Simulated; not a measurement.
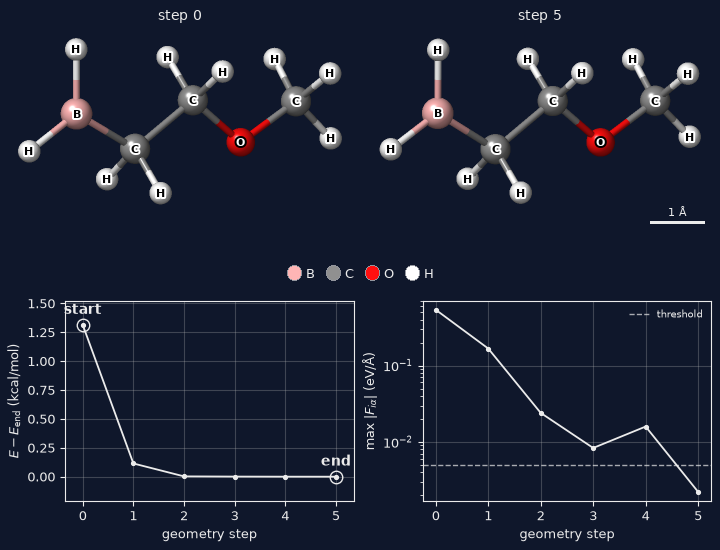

First and last geometry of a relaxation of C₃H₉BO, with the history of the run. The picture is a ball-and-stick view, seen at a tilt.

The start comes from PBE-D4/def2-SVP.

Computed with RKS PBE0-D4/def2-TZVP.

Input
```yaml
crystal:
  periodic: [false, false, false]
  atoms:
    - {symbol: B, position_ang: [-1.079749, 2.029071, 1.112086]}
    - {symbol: C, position_ang: [-1.067415, 0.761152, 0.207377]}
    - {symbol: C, position_ang: [0.235951, -0.007260, 0.066866]}
    - {symbol: O, position_ang: [0.033370, -1.120794, -0.779351]}
    - {symbol: C, position_ang: [1.195889, -1.887610, -0.963222]}
    - {symbol: H, position_ang: [-0.087273, 2.407284, 1.713830]}
    - {symbol: H, position_ang: [-2.109035, 2.669152, 1.233179]}
    - {symbol: H, position_ang: [-1.874914, 0.081230, 0.577064]}
    - {symbol: H, position_ang: [-1.453369, 1.052930, -0.800286]}
    - {symbol: H, position_ang: [1.037633, 0.659029, -0.345760]}
    - {symbol: H, position_ang: [0.602025, -0.339525, 1.073069]}
    - {symbol: H, position_ang: [2.023377, -1.297392, -1.431056]}
    - {symbol: H, position_ang: [1.585645, -2.303934, -0.000593]}
    - {symbol: H, position_ang: [0.944865, -2.732532, -1.634404]}
basis:
  gaussian: {orbitals: def2-TZVP}
hamiltonian: {xc: pbe0, dispersion: d4}
relax: {f_tol: 0.005, max_steps: 150}
```

Run as
```bash
dft run in.yaml --threads 4 --pin off --events-out ev --progress --plain --max-ram 10444MiB
```

### Read the history and describe the run.

It converged. Over 5 geometry steps the energy falls by 1.31 kcal/mol. Largest force component: 0.54 eV/Å at the start, 0.0022 eV/Å at the end. The atom that moves furthest after the best rigid fit is H7 (0.050 Å). Largest moves by element: H 0.050 Å, B 0.029 Å, C 0.022 Å, O 0.005 Å. Among the contacts that change: B1–H6 1.221 → 1.200 Å, C5–H14 1.108 → 1.090 Å, C2–H8 1.118 → 1.101 Å, C2–C3 1.520 → 1.508 Å. The run took 18 s on 4 threads of Intel Xeon @ 2.60GHz (shared host).
